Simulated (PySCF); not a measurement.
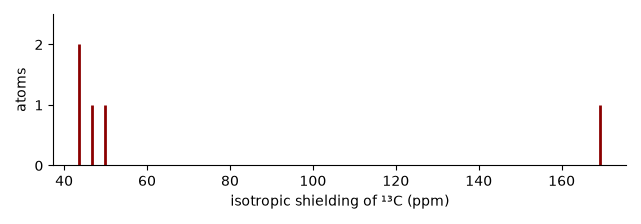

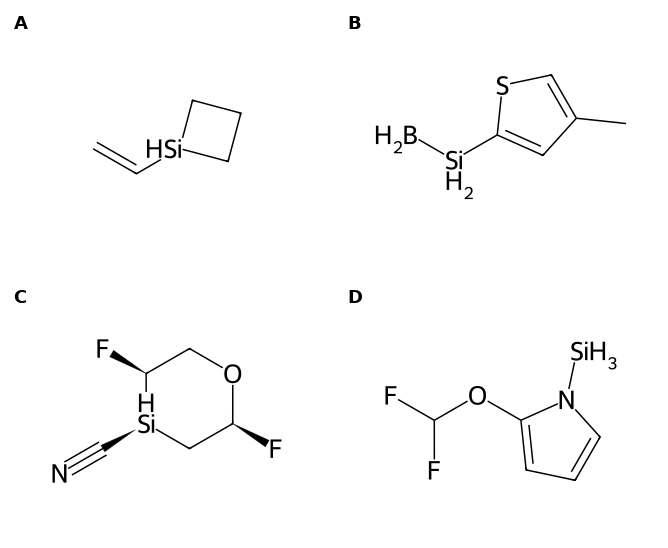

The sticks are computed shieldings of one of the molecules, for one fixed geometry (GFN2-xTB) with near-equal lines merged to their mean. Low shielding means a high chemical shift. Method: GIAO PBE0/pcSseg-1 NMR shielding, non-relativistic, gas phase (PySCF 2.14.0).

Question: Which molecule gives this pattern?

Answer: B, `B[SiH2]c1cc(C)cs1`. Its 5 C atoms give lines at 43.6 (2 atoms), 46.8, 50.0, 169.3 ppm.

The geometry is semi-empirical. Around B, Si such bond lengths and angles can be off by a tenth of an ångström or more and by several degrees, and values that hang on the shape move with them.

Cost: 4 timed runs behind this (PBE0/pcSseg-1 NMR shielding; inputs of 16 to 17 atoms) took 36 to 87 s of wall time each, on one thread of Arm Neoverse N1. The hosts were shared with other jobs.
